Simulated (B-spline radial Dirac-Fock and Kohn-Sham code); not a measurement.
The ion At⁴⁺, configuration [Xe] 4f14 5d10 6s2 6p1. The calculation used Dirac–Fock ΔSCF energies in intermediate coupling of the two holes, Coulomb rates, valence shells as spectators (a B-spline radial atomic code).

Predict the main features of the following plot. The Auger multiplet of an L3 hole with both final holes in M23, as sticks. Kinetic energies count from the vacuum level; very weak lines are left out. Lines are named by their largest jj component, which in light atoms can differ from the customary names.

The strongest line is L3-M3M3 J=2 at 7.2486 keV (41 % of the multiplet), followed by L3-M2M3 J=2 at 6.6534 keV (32 %), L3-M2M3 J=1 at 6.6647 keV (14 %), L3-M3M3 J=0 at 7.2262 keV (13 %). The lines shown span 6.653 keV to 7.249 keV.

Here it is:

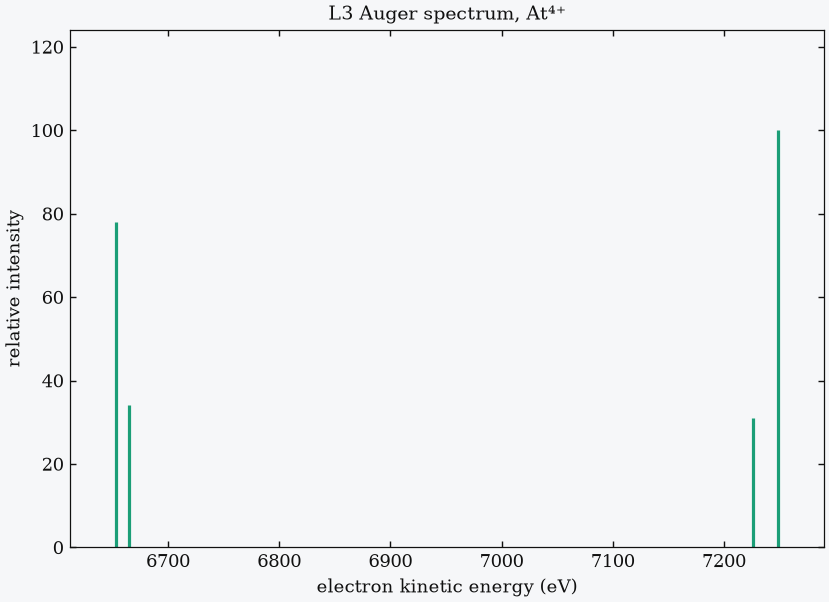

Timing: the calculation behind this took 90 s (wall time) on one thread of Intel Xeon Platinum 8259CL (Skylake/Cascade Lake). The host was shared with other jobs, which can slow a run.
